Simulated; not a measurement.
## Molecular dynamics of GaH4SCl (part 1 of 3)

The run: molecular dynamics of GaH4SCl. Method and program: RKS PBE0/def2-SVP.

It belongs to a series of runs on one base structure; here: dynamics from the highest image of the converged band. Figures and captions count atoms from 1; the log counts them from 0 in places.

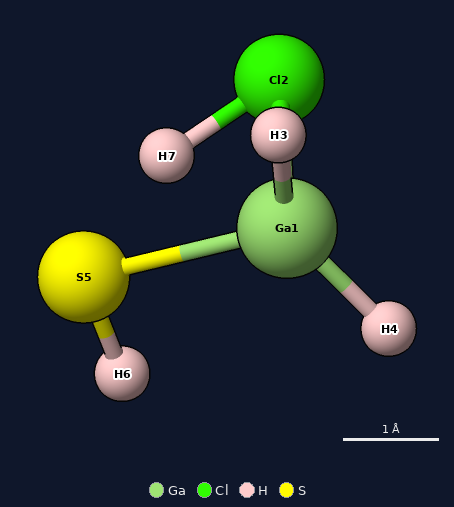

The input geometry (ball-and-stick view, seen at a tilt; atoms are numbered from 1 in the order of the input). Sticks mark near contacts.

### Input file
```yaml
crystal:
  periodic: [false, false, false]
  atoms:
    - { symbol: Ga, position_ang: [0.091346, -0.367528, -0.164303] }
    - { symbol: Cl, position_ang: [-0.075703, -0.077366, 2.358082] }
    - { symbol: H, position_ang: [1.490049, 0.230106, -0.490408] }
    - { symbol: H, position_ang: [-1.335814, -0.008201, -0.672469] }
    - { symbol: S, position_ang: [0.288597, -2.608787, 0.499831] }
    - { symbol: H, position_ang: [-1.03447, -2.877106, 0.428985] }
    - { symbol: H, position_ang: [0.097895, -1.438718, 1.904486] }
basis:
  gaussian: { orbitals: def2-SVP }
hamiltonian:
  xc: pbe0
md:
  timestep: 0.5
  n_steps: 200
  ensemble: nve
  temperature: 100.0
  initial_velocities: maxwell_boltzmann
  seed: 2069
```

Launched with:
```bash
dft run input.yaml --threads 2 --pin off --max-ram 3072MiB --backend cpu --events-out ev --progress --plain --runs-dir out
```

### The program's output
```
Engine: dft, aarch64-unknown-linux-gnu
Functional definition: PBE0
  parameter a = 0.25
  parameter kappa = 0.804
  parameter beta = 0.06672455060314922
  exchange = (1 - a)*pbe_x(kappa = kappa, mu = beta*pi^2/3) + a*exact_x
  correlation = pbe_c(beta = beta)
897 factors; integrals over basis functions are off by at most 3.5e-4 eV
mean field evaluation 1: about -75772.5320 eV, gradient 2.1e1 eV
mean field evaluation 2: about -75772.5224 eV, gradient 2.4e1 eV
mean field evaluation 4: about -75773.2349 eV, gradient 3.3e-1 eV
mean field evaluation 8: about -75773.2333 eV, gradient 2.5e-2 eV
mean field -75773.23328387 eV, -2784.6149622400 hartree, gradient 1.8e-5 eV, S^2 0.000000; 0 other end points of the search recorded, 0 dependent functions left out
the calculation of the forces begins
reference -75773.23331076 eV, -2784.6149632282 hartree; 34, 34 occupied and 54, 54 virtual orbitals, 897 factors
md step     0: t =     0.00 fs  T =   100.0 K  F+E_penalty+E_count = -75773.23328387 eV  E_kin = 0.064630 eV  conserved = -75773.16865387 eV  (24 SCF iters)
these checks for a lower state are left out or cut short: starts, cluster_reference, orbital_swaps, neighbouring_geometries, increment
897 factors; integrals over basis functions are off by at most 3.5e-4 eV
mean field evaluation 16: about -75773.2328 eV, gradient 5.4e-1 eV
mean field -75773.23227699 eV, -2784.6149252379 hartree, gradient 6.3e-5 eV, S^2 0.000000; 0 other end points of the search recorded, 0 dependent functions left out
the calculation of the forces begins
reference -75773.23230388 eV, -2784.6149262259 hartree; 34, 34 occupied and 54, 54 virtual orbitals, 897 factors
md step     1: t =     0.50 fs  T =    98.5 K  F+E_penalty+E_count = -75773.23227699 eV  E_kin = 0.063632 eV  conserved = -75773.16864521 eV  (24 SCF iters)
[... from here on the SCF iterations and repeated set-up lines of each step are left out, up to the last step ...]
md step     2: t =     1.00 fs  T =    94.1 K  F+E_penalty+E_count = -75773.22942666 eV  E_kin = 0.060802 eV  conserved = -75773.16862475 eV  (24 SCF iters)
md step     3: t =     1.50 fs  T =    87.4 K  F+E_penalty+E_count = -75773.22505546 eV  E_kin = 0.056460 eV  conserved = -75773.16859496 eV  (24 SCF iters)
md step     4: t =     2.00 fs  T =    79.0 K  F+E_penalty+E_count = -75773.21963053 eV  E_kin = 0.051070 eV  conserved = -75773.16856016 eV  (24 SCF iters)
md step     5: t =     2.50 fs  T =    69.9 K  F+E_penalty+E_count = -75773.21370027 eV  E_kin = 0.045176 eV  conserved = -75773.16852452 eV  (24 SCF iters)
md step     6: t =     3.00 fs  T =    60.9 K  F+E_penalty+E_count = -75773.20782797 eV  E_kin = 0.039336 eV  conserved = -75773.16849201 eV  (22 SCF iters)
md step     7: t =     3.50 fs  T =    52.7 K  F+E_penalty+E_count = -75773.20252852 eV  E_kin = 0.034063 eV  conserved = -75773.16846596 eV  (21 SCF iters)
md step     8: t =     4.00 fs  T =    46.1 K  F+E_penalty+E_count = -75773.19821493 eV  E_kin = 0.029766 eV  conserved = -75773.16844879 eV  (22 SCF iters)
md step     9: t =     4.50 fs  T =    41.3 K  F+E_penalty+E_count = -75773.19515971 eV  E_kin = 0.026718 eV  conserved = -75773.16844184 eV  (21 SCF iters)
md step    10: t =     5.00 fs  T =    38.7 K  F+E_penalty+E_count = -75773.19347374 eV  E_kin = 0.025029 eV  conserved = -75773.16844517 eV  (21 SCF iters)
md step    11: t =     5.50 fs  T =    38.1 K  F+E_penalty+E_count = -75773.19310437 eV  E_kin = 0.024647 eV  conserved = -75773.16845779 eV  (21 SCF iters)
md step    12: t =     6.00 fs  T =    39.3 K  F+E_penalty+E_count = -75773.19385127 eV  E_kin = 0.025374 eV  conserved = -75773.16847773 eV  (21 SCF iters)
md step    13: t =     6.50 fs  T =    41.6 K  F+E_penalty+E_count = -75773.19539815 eV  E_kin = 0.026896 eV  conserved = -75773.16850227 eV  (22 SCF iters)
md step    14: t =     7.00 fs  T =    44.6 K  F+E_penalty+E_count = -75773.19735653 eV  E_kin = 0.028828 eV  conserved = -75773.16852819 eV  (22 SCF iters)
md step    15: t =     7.50 fs  T =    47.6 K  F+E_penalty+E_count = -75773.19931688 eV  E_kin = 0.030765 eV  conserved = -75773.16855202 eV  (22 SCF iters)
md step    16: t =     8.00 fs  T =    50.0 K  F+E_penalty+E_count = -75773.20090219 eV  E_kin = 0.032332 eV  conserved = -75773.16857055 eV  (24 SCF iters)
md step    17: t =     8.50 fs  T =    51.4 K  F+E_penalty+E_count = -75773.20181808 eV  E_kin = 0.033237 eV  conserved = -75773.16858157 eV  (24 SCF iters)
md step    18: t =     9.00 fs  T =    51.5 K  F+E_penalty+E_count = -75773.20189239 eV  E_kin = 0.033309 eV  conserved = -75773.16858336 eV  (24 SCF iters)
md step    19: t =     9.50 fs  T =    50.3 K  F+E_penalty+E_count = -75773.20110092 eV  E_kin = 0.032526 eV  conserved = -75773.16857528 eV  (24 SCF iters)
md step    20: t =    10.00 fs  T =    48.0 K  F+E_penalty+E_count = -75773.19957308 eV  E_kin = 0.031015 eV  conserved = -75773.16855846 eV  (24 SCF iters)
md step    21: t =    10.50 fs  T =    44.9 K  F+E_penalty+E_count = -75773.19757366 eV  E_kin = 0.029038 eV  conserved = -75773.16853545 eV  (25 SCF iters)
md step    22: t =    11.00 fs  T =    41.7 K  F+E_penalty+E_count = -75773.19546197 eV  E_kin = 0.026951 eV  conserved = -75773.16851058 eV  (24 SCF iters)
md step    23: t =    11.50 fs  T =    38.9 K  F+E_penalty+E_count = -75773.19362934 eV  E_kin = 0.025142 eV  conserved = -75773.16848755 eV  (24 SCF iters)
md step    24: t =    12.00 fs  T =    37.1 K  F+E_penalty+E_count = -75773.19243112 eV  E_kin = 0.023960 eV  conserved = -75773.16847106 eV  (24 SCF iters)
md step    25: t =    12.50 fs  T =    36.6 K  F+E_penalty+E_count = -75773.19211793 eV  E_kin = 0.023654 eV  conserved = -75773.16846441 eV  (23 SCF iters)
md step    26: t =    13.00 fs  T =    37.6 K  F+E_penalty+E_count = -75773.19278554 eV  E_kin = 0.024317 eV  conserved = -75773.16846856 eV  (23 SCF iters)
md step    27: t =    13.50 fs  T =    40.0 K  F+E_penalty+E_count = -75773.19435537 eV  E_kin = 0.025872 eV  conserved = -75773.16848325 eV  (23 SCF iters)
md step    28: t =    14.00 fs  T =    43.4 K  F+E_penalty+E_count = -75773.19658562 eV  E_kin = 0.028080 eV  conserved = -75773.16850545 eV  (24 SCF iters)
md step    29: t =    14.50 fs  T =    47.3 K  F+E_penalty+E_count = -75773.19911609 eV  E_kin = 0.030585 eV  conserved = -75773.16853064 eV  (24 SCF iters)
md step    30: t =    15.00 fs  T =    51.0 K  F+E_penalty+E_count = -75773.20153407 eV  E_kin = 0.032979 eV  conserved = -75773.16855487 eV  (24 SCF iters)
md step    31: t =    15.50 fs  T =    54.0 K  F+E_penalty+E_count = -75773.20344428 eV  E_kin = 0.034871 eV  conserved = -75773.16857371 eV  (24 SCF iters)
md step    32: t =    16.00 fs  T =    55.6 K  F+E_penalty+E_count = -75773.20453479 eV  E_kin = 0.035951 eV  conserved = -75773.16858428 eV  (23 SCF iters)
md step    33: t =    16.50 fs  T =    55.8 K  F+E_penalty+E_count = -75773.20462342 eV  E_kin = 0.036038 eV  conserved = -75773.16858508 eV  (23 SCF iters)
md step    34: t =    17.00 fs  T =    54.3 K  F+E_penalty+E_count = -75773.20368161 eV  E_kin = 0.035105 eV  conserved = -75773.16857625 eV  (23 SCF iters)
md step    35: t =    17.50 fs  T =    51.5 K  F+E_penalty+E_count = -75773.20183454 eV  E_kin = 0.033275 eV  conserved = -75773.16855931 eV  (23 SCF iters)
md step    36: t =    18.00 fs  T =    47.7 K  F+E_penalty+E_count = -75773.19934075 eV  E_kin = 0.030805 eV  conserved = -75773.16853618 eV  (22 SCF iters)
md step    37: t =    18.50 fs  T =    43.4 K  F+E_penalty+E_count = -75773.19655850 eV  E_kin = 0.028049 eV  conserved = -75773.16850968 eV  (22 SCF iters)
md step    38: t =    19.00 fs  T =    39.3 K  F+E_penalty+E_count = -75773.19390183 eV  E_kin = 0.025419 eV  conserved = -75773.16848277 eV  (22 SCF iters)
md step    39: t =    19.50 fs  T =    36.1 K  F+E_penalty+E_count = -75773.19179359 eV  E_kin = 0.023335 eV  conserved = -75773.16845836 eV  (22 SCF iters)
md step    40: t =    20.00 fs  T =    34.3 K  F+E_penalty+E_count = -75773.19061882 eV  E_kin = 0.022180 eV  conserved = -75773.16843906 eV  (22 SCF iters)
md step    41: t =    20.50 fs  T =    34.4 K  F+E_penalty+E_count = -75773.19068268 eV  E_kin = 0.022256 eV  conserved = -75773.16842696 eV  (22 SCF iters)
md step    42: t =    21.00 fs  T =    36.8 K  F+E_penalty+E_count = -75773.19217681 eV  E_kin = 0.023753 eV  conserved = -75773.16842377 eV  (22 SCF iters)
md step    43: t =    21.50 fs  T =    41.4 K  F+E_penalty+E_count = -75773.19515520 eV  E_kin = 0.026726 eV  conserved = -75773.16842922 eV  (25 SCF iters)
md step    44: t =    22.00 fs  T =    48.1 K  F+E_penalty+E_count = -75773.19952859 eV  E_kin = 0.031085 eV  conserved = -75773.16844361 eV  (22 SCF iters)
md step    45: t =    22.50 fs  T =    56.6 K  F+E_penalty+E_count = -75773.20507004 eV  E_kin = 0.036605 eV  conserved = -75773.16846518 eV  (23 SCF iters)
md step    46: t =    23.00 fs  T =    66.5 K  F+E_penalty+E_count = -75773.21144125 eV  E_kin = 0.042950 eV  conserved = -75773.16849145 eV  (23 SCF iters)
md step    47: t =    23.50 fs  T =    76.9 K  F+E_penalty+E_count = -75773.21823249 eV  E_kin = 0.049713 eV  conserved = -75773.16851928 eV  (24 SCF iters)
md step    48: t =    24.00 fs  T =    87.4 K  F+E_penalty+E_count = -75773.22501390 eV  E_kin = 0.056469 eV  conserved = -75773.16854515 eV  (24 SCF iters)
md step    49: t =    24.50 fs  T =    97.2 K  F+E_penalty+E_count = -75773.23139146 eV  E_kin = 0.062826 eV  conserved = -75773.16856545 eV  (24 SCF iters)
md step    50: t =    25.00 fs  T =   106.0 K  F+E_penalty+E_count = -75773.23706157 eV  E_kin = 0.068483 eV  conserved = -75773.16857808 eV  (23 SCF iters)
md step    51: t =    25.50 fs  T =   113.4 K  F+E_penalty+E_count = -75773.24185145 eV  E_kin = 0.073270 eV  conserved = -75773.16858148 eV  (23 SCF iters)
md step    52: t =    26.00 fs  T =   119.4 K  F+E_penalty+E_count = -75773.24574215 eV  E_kin = 0.077166 eV  conserved = -75773.16857570 eV  (23 SCF iters)
md step    53: t =    26.50 fs  T =   124.2 K  F+E_penalty+E_count = -75773.24886537 eV  E_kin = 0.080302 eV  conserved = -75773.16856306 eV  (23 SCF iters)
md step    54: t =    27.00 fs  T =   128.3 K  F+E_penalty+E_count = -75773.25146995 eV  E_kin = 0.082923 eV  conserved = -75773.16854668 eV  (23 SCF iters)
md step    55: t =    27.50 fs  T =   132.0 K  F+E_penalty+E_count = -75773.25386620 eV  E_kin = 0.085334 eV  conserved = -75773.16853201 eV  (23 SCF iters)
md step    56: t =    28.00 fs  T =   135.9 K  F+E_penalty+E_count = -75773.25634972 eV  E_kin = 0.087826 eV  conserved = -75773.16852350 eV  (23 SCF iters)
md step    57: t =    28.50 fs  T =   140.2 K  F+E_penalty+E_count = -75773.25912832 eV  E_kin = 0.090604 eV  conserved = -75773.16852454 eV  (23 SCF iters)
md step    58: t =    29.00 fs  T =   145.0 K  F+E_penalty+E_count = -75773.26226661 eV  E_kin = 0.093730 eV  conserved = -75773.16853617 eV  (23 SCF iters)
md step    59: t =    29.50 fs  T =   150.3 K  F+E_penalty+E_count = -75773.26566931 eV  E_kin = 0.097112 eV  conserved = -75773.16855684 eV  (23 SCF iters)
md step    60: t =    30.00 fs  T =   155.5 K  F+E_penalty+E_count = -75773.26911124 eV  E_kin = 0.100530 eV  conserved = -75773.16858089 eV  (23 SCF iters)
md step    61: t =    30.50 fs  T =   160.5 K  F+E_penalty+E_count = -75773.27231833 eV  E_kin = 0.103718 eV  conserved = -75773.16860061 eV  (23 SCF iters)
md step    62: t =    31.00 fs  T =   164.7 K  F+E_penalty+E_count = -75773.27507934 eV  E_kin = 0.106471 eV  conserved = -75773.16860842 eV  (23 SCF iters)
md step    63: t =    31.50 fs  T =   168.3 K  F+E_penalty+E_count = -75773.27735759 eV  E_kin = 0.108758 eV  conserved = -75773.16859933 eV  (23 SCF iters)
md step    64: t =    32.00 fs  T =   171.4 K  F+E_penalty+E_count = -75773.27936426 eV  E_kin = 0.110791 eV  conserved = -75773.16857282 eV  (23 SCF iters)
md step    65: t =    32.50 fs  T =   174.9 K  F+E_penalty+E_count = -75773.28155993 eV  E_kin = 0.113026 eV  conserved = -75773.16853442 eV  (24 SCF iters)
md step    66: t =    33.00 fs  T =   179.6 K  F+E_penalty+E_count = -75773.28456772 eV  E_kin = 0.116073 eV  conserved = -75773.16849445 eV  (23 SCF iters)
md step    67: t =    33.50 fs  T =   186.5 K  F+E_penalty+E_count = -75773.28901544 eV  E_kin = 0.120550 eV  conserved = -75773.16846570 eV  (24 SCF iters)
md step    68: t =    34.00 fs  T =   196.3 K  F+E_penalty+E_count = -75773.29534954 eV  E_kin = 0.126892 eV  conserved = -75773.16845777 eV  (24 SCF iters)
md step    69: t =    34.50 fs  T =   209.2 K  F+E_penalty+E_count = -75773.30368820 eV  E_kin = 0.135214 eV  conserved = -75773.16847462 eV  (24 SCF iters)
md step    70: t =    35.00 fs  T =   224.7 K  F+E_penalty+E_count = -75773.31376279 eV  E_kin = 0.145250 eV  conserved = -75773.16851306 eV  (24 SCF iters)
md step    71: t =    35.50 fs  T =   242.0 K  F+E_penalty+E_count = -75773.32496904 eV  E_kin = 0.156405 eV  conserved = -75773.16856397 eV  (24 SCF iters)
md step    72: t =    36.00 fs  T =   259.8 K  F+E_penalty+E_count = -75773.33650692 eV  E_kin = 0.167891 eV  conserved = -75773.16861571 eV  (24 SCF iters)
md step    73: t =    36.50 fs  T =   276.8 K  F+E_penalty+E_count = -75773.34755850 eV  E_kin = 0.178901 eV  conserved = -75773.16865788 eV  (24 SCF iters)
md step    74: t =    37.00 fs  T =   292.1 K  F+E_penalty+E_count = -75773.35744829 eV  E_kin = 0.188764 eV  conserved = -75773.16868408 eV  (24 SCF iters)
md step    75: t =    37.50 fs  T =   304.9 K  F+E_penalty+E_count = -75773.36574629 eV  E_kin = 0.197054 eV  conserved = -75773.16869206 eV  (24 SCF iters)
md step    76: t =    38.00 fs  T =   315.1 K  F+E_penalty+E_count = -75773.37230370 eV  E_kin = 0.203620 eV  conserved = -75773.16868383 eV  (24 SCF iters)
md step    77: t =    38.50 fs  T =   322.7 K  F+E_penalty+E_count = -75773.37722868 eV  E_kin = 0.208565 eV  conserved = -75773.16866333 eV  (24 SCF iters)
md step    78: t =    39.00 fs  T =   328.3 K  F+E_penalty+E_count = -75773.38082781 eV  E_kin = 0.212193 eV  conserved = -75773.16863519 eV  (24 SCF iters)
md step    79: t =    39.50 fs  T =   332.6 K  F+E_penalty+E_count = -75773.38353536 eV  E_kin = 0.214932 eV  conserved = -75773.16860353 eV  (24 SCF iters)
md step    80: t =    40.00 fs  T =   336.2 K  F+E_penalty+E_count = -75773.38584886 eV  E_kin = 0.217278 eV  conserved = -75773.16857129 eV  (24 SCF iters)
md step    81: t =    40.50 fs  T =   340.0 K  F+E_penalty+E_count = -75773.38828066 eV  E_kin = 0.219740 eV  conserved = -75773.16854036 eV  (24 SCF iters)
md step    82: t =    41.00 fs  T =   344.8 K  F+E_penalty+E_count = -75773.39132606 eV  E_kin = 0.222814 eV  conserved = -75773.16851185 eV  (24 SCF iters)
md step    83: t =    41.50 fs  T =   351.2 K  F+E_penalty+E_count = -75773.39544295 eV  E_kin = 0.226957 eV  conserved = -75773.16848638 eV  (24 SCF iters)
md step    84: t =    42.00 fs  T =   359.8 K  F+E_penalty+E_count = -75773.40103559 eV  E_kin = 0.232569 eV  conserved = -75773.16846621 eV  (23 SCF iters)
md step    85: t =    42.50 fs  T =   371.3 K  F+E_penalty+E_count = -75773.40842656 eV  E_kin = 0.239973 eV  conserved = -75773.16845399 eV  (23 SCF iters)
md step    86: t =    43.00 fs  T =   385.8 K  F+E_penalty+E_count = -75773.41781354 eV  E_kin = 0.249360 eV  conserved = -75773.16845395 eV  (25 SCF iters)
md step    87: t =    43.50 fs  T =   403.4 K  F+E_penalty+E_count = -75773.42920412 eV  E_kin = 0.260732 eV  conserved = -75773.16847167 eV  (23 SCF iters)
md step    88: t =    44.00 fs  T =   423.7 K  F+E_penalty+E_count = -75773.44233571 eV  E_kin = 0.273823 eV  conserved = -75773.16851259 eV  (23 SCF iters)
md step    89: t =    44.50 fs  T =   445.6 K  F+E_penalty+E_count = -75773.45660229 eV  E_kin = 0.288023 eV  conserved = -75773.16857941 eV  (23 SCF iters)
md step    90: t =    45.00 fs  T =   467.8 K  F+E_penalty+E_count = -75773.47102586 eV  E_kin = 0.302357 eV  conserved = -75773.16866883 eV  (23 SCF iters)
md step    91: t =    45.50 fs  T =   488.2 K  F+E_penalty+E_count = -75773.48432198 eV  E_kin = 0.315553 eV  conserved = -75773.16876852 eV  (23 SCF iters)
md step    92: t =    46.00 fs  T =   504.8 K  F+E_penalty+E_count = -75773.49510333 eV  E_kin = 0.326249 eV  conserved = -75773.16885475 eV  (23 SCF iters)
md step    93: t =    46.50 fs  T =   515.8 K  F+E_penalty+E_count = -75773.50223819 eV  E_kin = 0.333341 eV  conserved = -75773.16889702 eV  (23 SCF iters)
md step    94: t =    47.00 fs  T =   520.6 K  F+E_penalty+E_count = -75773.50530290 eV  E_kin = 0.336435 eV  conserved = -75773.16886817 eV  (23 SCF iters)
md step    95: t =    47.50 fs  T =   520.2 K  F+E_penalty+E_count = -75773.50497432 eV  E_kin = 0.336216 eV  conserved = -75773.16875831 eV  (23 SCF iters)
md step    96: t =    48.00 fs  T =   517.6 K  F+E_penalty+E_count = -75773.50313857 eV  E_kin = 0.334549 eV  conserved = -75773.16858944 eV  (23 SCF iters)
md step    97: t =    48.50 fs  T =   516.9 K  F+E_penalty+E_count = -75773.50251626 eV  E_kin = 0.334098 eV  conserved = -75773.16841778 eV  (23 SCF iters)
md step    98: t =    49.00 fs  T =   522.2 K  F+E_penalty+E_count = -75773.50579727 eV  E_kin = 0.337484 eV  conserved = -75773.16831366 eV  (23 SCF iters)
md step    99: t =    49.50 fs  T =   535.8 K  F+E_penalty+E_count = -75773.51458409 eV  E_kin = 0.346257 eV  conserved = -75773.16832730 eV  (24 SCF iters)
md step   100: t =    50.00 fs  T =   557.3 K  F+E_penalty+E_count = -75773.52865030 eV  E_kin = 0.360190 eV  conserved = -75773.16846044 eV  (24 SCF iters)
md step   101: t =    50.50 fs  T =   583.7 K  F+E_penalty+E_count = -75773.54592746 eV  E_kin = 0.377264 eV  conserved = -75773.16866342 eV  (24 SCF iters)
md step   102: t =    51.00 fs  T =   610.2 K  F+E_penalty+E_count = -75773.56325023 eV  E_kin = 0.394388 eV  conserved = -75773.16886220 eV  (24 SCF iters)
md step   103: t =    51.50 fs  T =   632.0 K  F+E_penalty+E_count = -75773.57747580 eV  E_kin = 0.408482 eV  conserved = -75773.16899367 eV  (24 SCF iters)
md step   104: t =    52.00 fs  T =   645.9 K  F+E_penalty+E_count = -75773.58645896 eV  E_kin = 0.417431 eV  conserved = -75773.16902809 eV  (24 SCF iters)
md step   105: t =    52.50 fs  T =   650.7 K  F+E_penalty+E_count = -75773.58954068 eV  E_kin = 0.420571 eV  conserved = -75773.16896999 eV  (24 SCF iters)
md step   106: t =    53.00 fs  T =   647.8 K  F+E_penalty+E_count = -75773.58751046 eV  E_kin = 0.418663 eV  conserved = -75773.16884704 eV  (24 SCF iters)
```

The PBE0/def2-SVP dynamics run behind this (7 atoms in its input) took 5.2 min of wall time on 2 threads of Arm Neoverse V2, with a peak memory of 0.19 GiB. The host was shared, so the time is rough. The program was a development build.
